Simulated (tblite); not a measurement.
## C$_{3}$H$_{13}$B$_{2}$NSi: saddle-point search

The run: saddle-point search of C$_{3}$H$_{13}$B$_{2}$NSi. Method and program: GFN2-xTB saddle search (eigenvector following) and harmonic vibrations, gas phase (tblite 0.8.0).

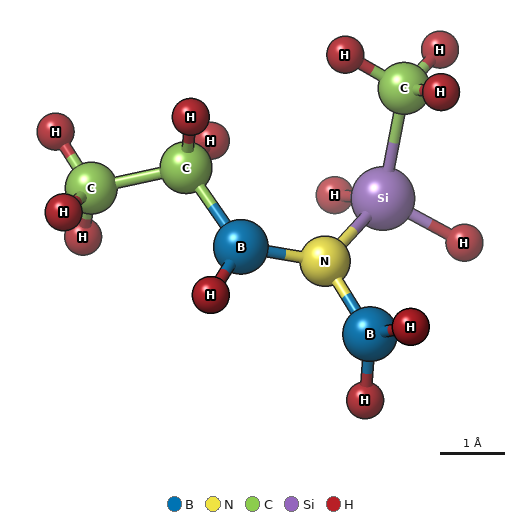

*The input geometry (ball-and-stick view, seen at a tilt).*

**Results in brief**

| quantity | value |
| --- | --- |
| outcome | converged |
| total energy | −550.3553 eV |
| point group | C1 |
| hardware | 1 CPU thread, shared host |
| wall time | 3.7 s |
| peak memory | 0.2 GiB |

**Input**
```
{"job": {"xc": "GFN2-xTB", "basis": "xTB", "kind": "saddle"}, "charge": 0, "multiplicity": 1}
B     -0.435605    -2.451491     0.882930
N     -0.237593    -1.068423     0.525125
B     -1.134978    -0.113736     1.026995
C     -0.995502     1.439424     0.711453
C     -2.339507     2.153301     0.542697
Si     1.132900    -0.752079    -0.529663
C      2.448651     0.274395     0.377280
H     -1.126019    -3.132334     0.222201
H      0.087082    -2.882384     1.840708
H     -2.009405    -0.485374     1.724776
H     -0.468020     1.912747     1.546729
H     -0.388788     1.626622    -0.178022
H     -2.884612     1.741465    -0.304035
H     -2.199680     3.220209     0.371969
H     -2.952748     2.026397     1.431997
H      1.694718    -2.060244    -0.902840
H      0.636367    -0.085884    -1.742070
H      2.057848     1.233202     0.704319
H      3.296936     0.468158    -0.272068
H      2.819318    -0.244678     1.257799
```

The first line tells a small driver script what to run in tblite; the rest is the geometry in Å.

Launched with:
```bash
OMP_NUM_THREADS=1 python <driver script> task.json out
```

**What the program printed**
```
step      E/eV     max force
  0    -550.35496   0.0662
  1    -550.35532   0.0062
  2    -550.35533   0.0010
lowest wavenumbers (cm-1): -310.3 31.3 71.2 103.8 110.3 131.8
```

**Trajectory as extended XYZ (Å, eV, eV/Å), 3 frames, from step=0 to step=2**
```
20
Properties=species:S:1:pos:R:3:forces:R:3 step=0 energy=-550.35496
B    -0.4356   -2.4515    0.8829   -0.0430   0.0180   0.0470
N    -0.2376   -1.0684    0.5251    0.0040  -0.0050  -0.0250
B    -1.1350   -0.1137    1.0270   -0.0020   0.0000   0.0000
C    -0.9955    1.4394    0.7115    0.0020  -0.0010   0.0000
C    -2.3395    2.1533    0.5427   -0.0010   0.0000   0.0000
Si    1.1329   -0.7521   -0.5297   -0.0020   0.0020   0.0000
C     2.4487    0.2744    0.3773    0.0000   0.0000   0.0000
H    -1.1260   -3.1323    0.2222    0.0210   0.0080  -0.0150
H     0.0871   -2.8824    1.8407    0.0190  -0.0210  -0.0050
H    -2.0094   -0.4854    1.7248    0.0010   0.0000   0.0000
H    -0.4680    1.9127    1.5467    0.0000   0.0000   0.0000
H    -0.3888    1.6266   -0.1780    0.0000   0.0000   0.0000
H    -2.8846    1.7415   -0.3040    0.0000   0.0000   0.0000
H    -2.1997    3.2202    0.3720    0.0000   0.0000   0.0000
H    -2.9527    2.0264    1.4320    0.0000   0.0000  -0.0010
H     1.6947   -2.0602   -0.9028    0.0000  -0.0010   0.0000
H     0.6364   -0.0859   -1.7421    0.0010   0.0000  -0.0010
H     2.0578    1.2332    0.7043    0.0000  -0.0010   0.0000
H     3.2969    0.4682   -0.2721    0.0000   0.0000   0.0000
H     2.8193   -0.2447    1.2578    0.0000   0.0000  -0.0010
20
Properties=species:S:1:pos:R:3:forces:R:3 step=1 energy=-550.35532
B    -0.4355   -2.4477    0.8892    0.0010  -0.0010   0.0020
N    -0.2388   -1.0645    0.5312    0.0000   0.0000   0.0000
B    -1.1324   -0.1092    1.0383    0.0000   0.0000   0.0000
C    -0.9951    1.4440    0.7222   -0.0010   0.0030   0.0010
C    -2.3408    2.1496    0.5309    0.0000  -0.0030   0.0000
Si    1.1264   -0.7489   -0.5309    0.0000   0.0000   0.0000
C     2.4511    0.2676    0.3744    0.0000   0.0010   0.0020
H    -1.1203   -3.1269    0.2212    0.0000   0.0000   0.0000
H     0.0988   -2.8872    1.8371   -0.0010   0.0010  -0.0020
H    -2.0034   -0.4802    1.7408    0.0000   0.0000   0.0000
H    -0.4839    1.9217    1.5653   -0.0030  -0.0020  -0.0040
H    -0.3757    1.6335   -0.1581   -0.0030   0.0000   0.0030
H    -2.8694    1.7336   -0.3244    0.0030   0.0020   0.0050
H    -2.2047    3.2172    0.3616    0.0000  -0.0010   0.0000
H    -2.9678    2.0196    1.4103    0.0030   0.0000  -0.0040
H     1.6807   -2.0575   -0.9141    0.0000   0.0010   0.0000
H     0.6253   -0.0751   -1.7372    0.0000   0.0000   0.0010
H     2.0635    1.2228    0.7156    0.0020  -0.0030  -0.0010
H     3.2935    0.4681   -0.2807   -0.0010   0.0000   0.0010
H     2.8298   -0.2612    1.2458   -0.0010   0.0020  -0.0030
20
Properties=species:S:1:pos:R:3:forces:R:3 step=2 energy=-550.35533
B    -0.4356   -2.4480    0.8888    0.0000   0.0000   0.0000
N    -0.2387   -1.0649    0.5306    0.0000   0.0000   0.0000
B    -1.1328   -0.1096    1.0370    0.0000   0.0000   0.0000
C    -0.9953    1.4436    0.7208    0.0000   0.0000   0.0000
C    -2.3407    2.1501    0.5323    0.0000   0.0000   0.0000
Si    1.1270   -0.7493   -0.5306    0.0000   0.0000   0.0000
C     2.4508    0.2682    0.3748    0.0000   0.0000   0.0000
H    -1.1202   -3.1273    0.2208    0.0000   0.0000   0.0000
H     0.0983   -2.8872    1.8370    0.0000   0.0000   0.0000
H    -2.0042   -0.4806    1.7390    0.0000   0.0000   0.0000
H    -0.4821    1.9209    1.5626    0.0000   0.0000   0.0010
H    -0.3777    1.6327   -0.1607    0.0000   0.0000   0.0000
H    -2.8714    1.7344   -0.3216    0.0000   0.0000  -0.0010
H    -2.2042    3.2175    0.3625    0.0000   0.0000   0.0000
H    -2.9658    2.0206    1.4129    0.0000   0.0000   0.0000
H     1.6820   -2.0578   -0.9127    0.0000   0.0000   0.0000
H     0.6265   -0.0762   -1.7375    0.0000   0.0000   0.0000
H     2.0631    1.2240    0.7140    0.0000   0.0000   0.0000
H     3.2941    0.4675   -0.2793    0.0000   0.0000   0.0000
H     2.8281   -0.2593    1.2475    0.0000   0.0000   0.0000
```

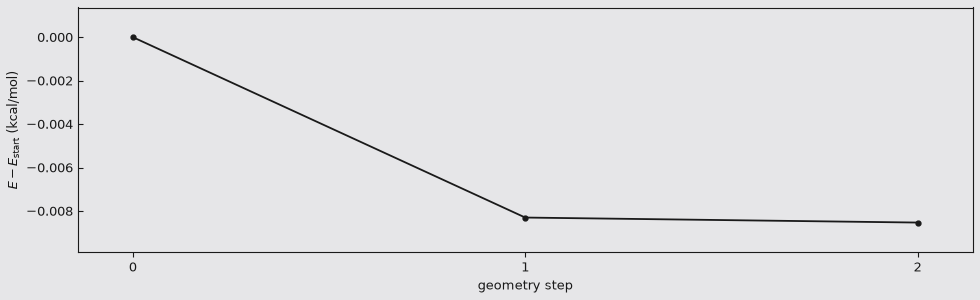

*Progress of the saddle-point search, step by step (steps are counted from 0).*

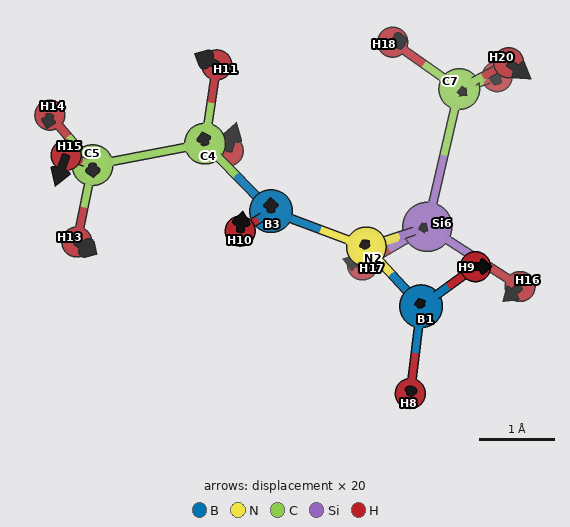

*The starting structure with the displacements as black arrows, magnified 20 times (ball-and-stick view, seen at a tilt). The two geometries are laid on each other by the best rigid fit.*

The energy falls by 0.01 kcal/mol in 2 geometry steps. Largest force component: 0.047 eV/Å at the start, 0.001 eV/Å at the end. The largest move after the best rigid fit is that of H15, 0.024 Å. Largest moves by element: H 0.024 Å, B 0.011 Å, C 0.011 Å, N 0.007 Å, Si 0.007 Å. (Atoms are counted from 1 in the order of the input.)

Hardware: one thread of Arm Neoverse V1. The machine was shared with other jobs.
